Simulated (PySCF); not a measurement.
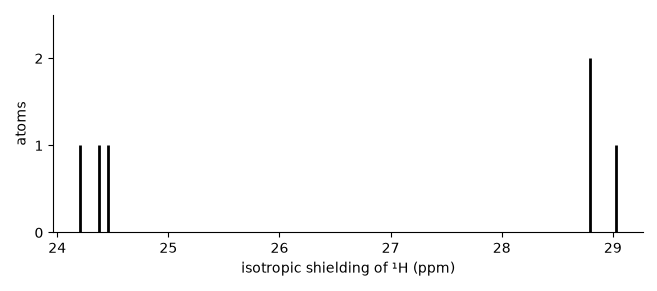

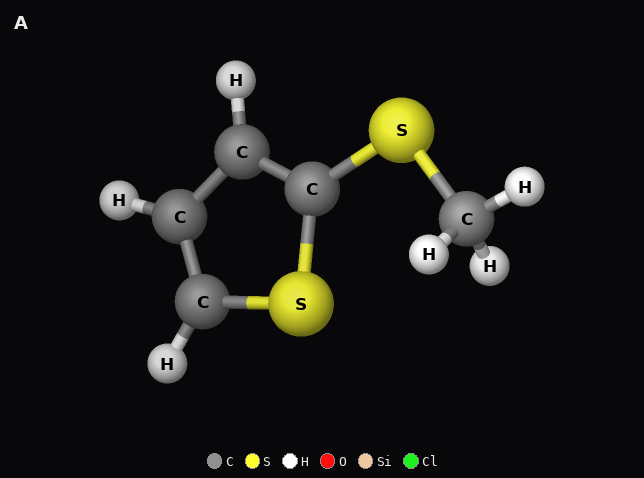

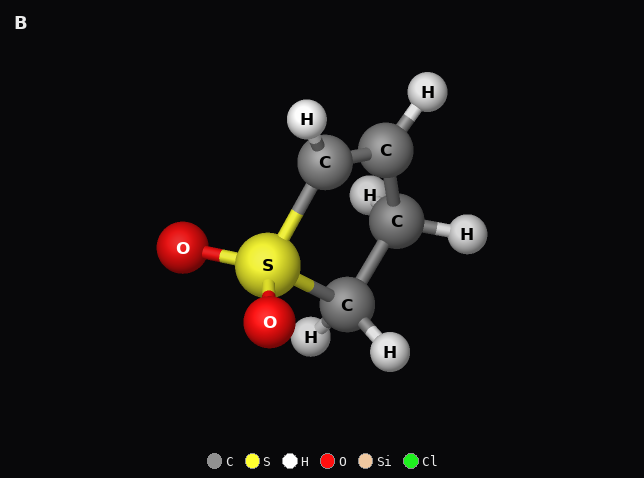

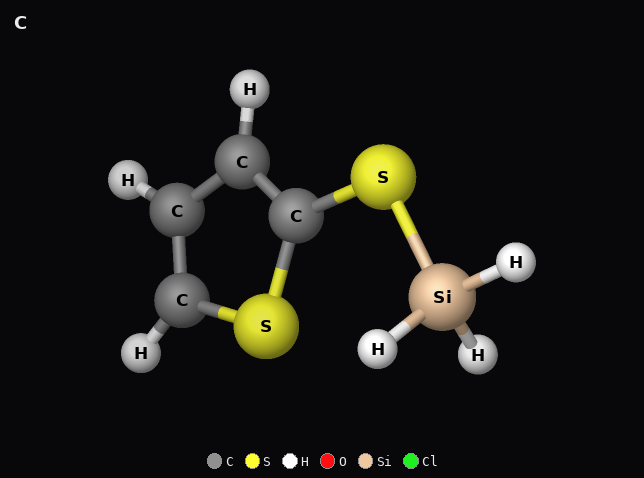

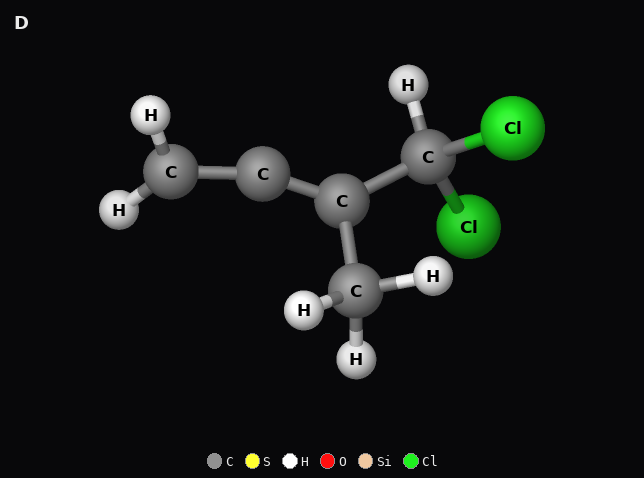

The sticks are computed shieldings of one of the molecules, for one fixed geometry (PBE0-D3(BJ)/def2-SVP) with near-equal lines merged to their mean. Low shielding means a high chemical shift. Method: GIAO PBE0/pcSseg-1 NMR shielding, non-relativistic, gas phase (PySCF 2.14.0).

> Which molecule gives this pattern?

A, `CSc1cccs1`. Its 6 H atoms give lines at 24.20, 24.38, 24.46, 28.80 (2 atoms), 29.03 ppm.

Run times: 4 timed runs behind this (PBE0/pcSseg-1 NMR shielding; inputs of 13 atoms) took 15 to 24 s of wall time each, on one thread (processor not recorded).
